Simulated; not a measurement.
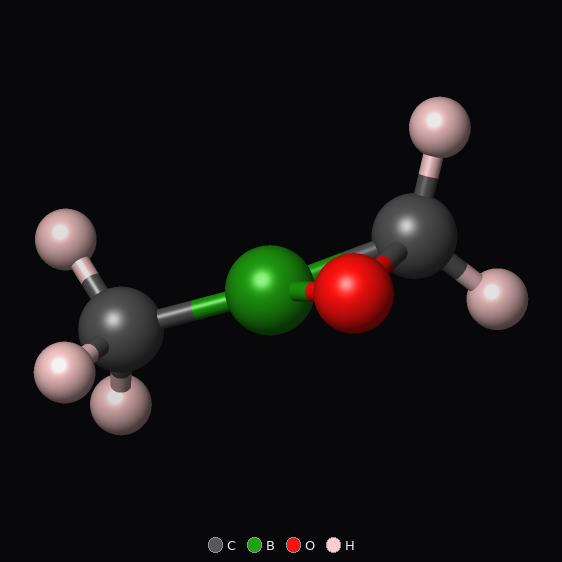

Figure made from data computed with an electronic-structure code.

Ball-and-stick drawing of a structure. Every bond is drawn as one stick, whatever its order.

Q: What is the molecular formula?

A: C₂H₅BO, 9 atoms: 2 carbon, 5 hydrogen, 1 boron and 1 oxygen.

Q: How many sets of symmetry-equivalent atoms are there?

A: 7: 1 C, 1 B, 1 C, 1 O, 1 H, 2 H, 2 H.

Timing: a run of the PBE0-D4/def2-TZVP relaxation behind this (9 atoms in its input) took 40 s on 2 threads of Arm Neoverse V2. The host was shared, so the time is rough. The program was a development build.
